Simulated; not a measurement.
**B2PLYP/def2-SVPD run of CH5BN2 (SMILES B1NCN1)**

What is the vertical ionisation energy of CH5BN2 at B2PLYP/def2-SVPD? 

Program for the calculation: unnamed code.

49 further runs of the same task are left out: 49 set aside as unsound or not needed. Runs told in other sessions of the task aren't counted.

### 1 The system as given

CH5BN2: 9 atoms, total charge 0, spin state singlet. As SMILES, `B1NCN1`. The shape is that of a PBE0-D4/def2-TZVP optimisation.

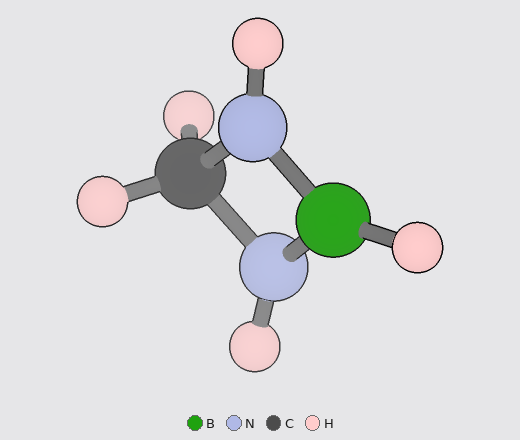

The structure, seen from a chosen angle (boron green, nitrogen light blue, carbon dark grey, hydrogen pink).

### 2 The energy at B2PLYP/def2-SVPD

Input file job.yaml:

```yaml
crystal:
  periodic: [false, false, false]
  atoms:
    - symbol: B
      position_ang: [-0.538100, 0.903800, -0.424200]
    - symbol: N
      position_ang: [0.763900, 0.350100, -0.630900]
    - symbol: C
      position_ang: [0.430100, -0.702400, 0.322000]
    - symbol: "N"
      position_ang: [-0.891500, -0.116200, 0.513500]
    - symbol: H
      position_ang: [-1.109600, 1.851900, -0.864600]
    - symbol: H
      position_ang: [1.686500, 0.722000, -0.761500]
    - symbol: H
      position_ang: [0.420000, -1.707100, -0.117100]
    - symbol: H
      position_ang: [1.046900, -0.704100, 1.228600]
    - symbol: H
      position_ang: [-1.719800, -0.644400, 0.717000]
basis:
  gaussian:
    orbitals: def2-SVPD
hamiltonian:
  xc: {name: B2PLYP}
correlation:
  frozen_orbitals: {B: 1, C: 1, H: 0, "N": 1}
accuracy: high
output: {orbitals: {seedname: orbitals}}
```

Run with:

```sh
$ dft run job.yaml --threads 1 --pin off --max-ram 3480MiB --events-out events.jsonl --progress --plain --runs-dir runs
```

Log:

```text
Warning: RAYON_NUM_THREADS=1 ignored (pool sized by the plan → 1); use --threads N
Functional definition: B2PLYP
  name "B2PLYP"
  parameter a = 0.53
  parameter c = 0.27
  exchange = (1 - a)*b88_x + a*exact_x
  correlation = (1 - c)*lyp_c + c*(mp2_os + mp2_ss)
2517 factors; integrals over basis functions are off by at most 3.1e-9 eV
mean field evaluation 1: about -4757.4884 eV, gradient 4.7e1 eV
mean field evaluation 2: about -4757.4867 eV, gradient 4.7e1 eV
mean field evaluation 4: about -4762.0425 eV, gradient 2.5e0 eV
mean field evaluation 8: about -4762.0574 eV, gradient 2.2e-2 eV
mean field evaluation 16: about -4762.0574 eV, gradient 6.0e-7 eV
mean field -4762.05740457 eV, -175.0023817794 hartree, gradient 5.2e-8 eV, S^2 0.000000; 0 other end points of the search recorded, 0 dependent functions left out
4 core orbitals not correlated: weight in the atoms' cores, before any rotation towards them, 1.000 or more for the frozen orbitals, at most 0.000 for the correlated occupied ones
reference -4762.05743094 eV, -175.0023827486 hartree; 11, 11 occupied and 105, 105 virtual orbitals, 2517 factors
second order -19.30977629 eV of doubles, -0.00000000 eV of singles
Total energy: -4767.27107054 eV, -175.1939804699 hartree
```

Run time: 24 s. Hardware: 1 thread of Arm Neoverse N1, shared host; peak memory 0.42 GiB.

### 3 The doublet cation

Input file in.yaml:

```yaml
crystal:
  periodic: [false, false, false]
  atoms:
    - {symbol: B, position_ang: [-0.538100, 0.903800, -0.424200]}
    - {symbol: N, position_ang: [0.763900, 0.350100, -0.630900]}
    - {symbol: C, position_ang: [0.430100, -0.702400, 0.322000]}
    - {symbol: "N", position_ang: [-0.891500, -0.116200, 0.513500]}
    - {symbol: H, position_ang: [-1.109600, 1.851900, -0.864600]}
    - {symbol: H, position_ang: [1.686500, 0.722000, -0.761500]}
    - {symbol: H, position_ang: [0.420000, -1.707100, -0.117100]}
    - {symbol: H, position_ang: [1.046900, -0.704100, 1.228600]}
    - {symbol: H, position_ang: [-1.719800, -0.644400, 0.717000]}
basis:
  gaussian:
    orbitals: def2-SVPD
total_charge: 1
magnetization:
  spin_polarized: true
  initial_magnetization: 1
hamiltonian:
  xc: {name: B2PLYP}
correlation:
  frozen_orbitals: {B: 1, C: 1, H: 0, "N": 1}
accuracy: high
output:
  orbitals: {seedname: orbitals}
```

Run with:

```sh
$ dft run in.yaml --threads 1 --pin off --max-ram 3480MiB --events-out events.jsonl --progress --plain --runs-dir runs
```

Log:

```text
Warning: RAYON_NUM_THREADS=1 ignored (pool sized by the plan → 1); use --threads N
Functional definition: B2PLYP
  name "B2PLYP"
  parameter a = 0.53
  parameter c = 0.27
  exchange = (1 - a)*b88_x + a*exact_x
  correlation = (1 - c)*lyp_c + c*(mp2_os + mp2_ss)
2517 factors; integrals over basis functions are off by at most 3.1e-9 eV
mean field evaluation 1: about -4743.7172 eV, gradient 4.4e1 eV
mean field evaluation 2: about -4743.7841 eV, gradient 4.4e1 eV
mean field evaluation 4: about -4751.9112 eV, gradient 2.6e0 eV
mean field evaluation 8: about -4751.9711 eV, gradient 4.0e-1 eV
mean field evaluation 16: about -4751.9756 eV, gradient 4.9e-3 eV
mean field evaluation 32: about -4753.0383 eV, gradient 1.1e-6 eV
mean field -4753.03831709 eV, -174.6709364280 hartree, gradient 1.7e-8 eV, S^2 0.814853; 3 other end points of the search recorded, 0 dependent functions left out
4 core orbitals not correlated: weight in the atoms' cores, before any rotation towards them, 1.000 or more for the frozen orbitals, at most 0.000 for the correlated occupied ones
reference -4753.03834433 eV, -174.6709374290 hartree; 11, 10 occupied and 105, 106 virtual orbitals, 2517 factors
second order -18.08423110 eV of doubles, -0.00000000 eV of singles
Total energy: -4757.92108673 eV, -174.8503749025 hartree
```

It took 63 s on 1 thread of Arm Neoverse N1, shared host; peak memory 0.54 GiB.

### 4 Summary of results

Level: B2PLYP/def2-SVPD, 4 core orbitals frozen.

| quantity | value |
| --- | --- |
| singlet CH5BN2: total energy | -175.19398 Eh |
| singlet CH5BN2: HOMO energy (SCF part's orbitals) | -8.29 eV |
| singlet CH5BN2: LUMO energy (SCF part's orbitals) | 1.33 eV |
| singlet CH5BN2: HOMO–LUMO gap (SCF part's orbitals) | 9.62 eV |
| doublet cation: total energy | -174.85037 Eh |
| doublet cation: HOMO energy (SCF part's orbitals) (highest over α and β) | -14.84 eV |
| doublet cation: LUMO energy (SCF part's orbitals) (lowest over α and β) | -9.82 eV |
| doublet cation: ⟨S²⟩ | 0.815 |
| vertical ionisation energy (to the doublet cation) | 9.350 eV |

The vertical ionisation energy comes to 9.35 eV (216 kcal/mol). The negative HOMO energy of the first species, 8.29 eV, lies 1.06 eV below that difference.
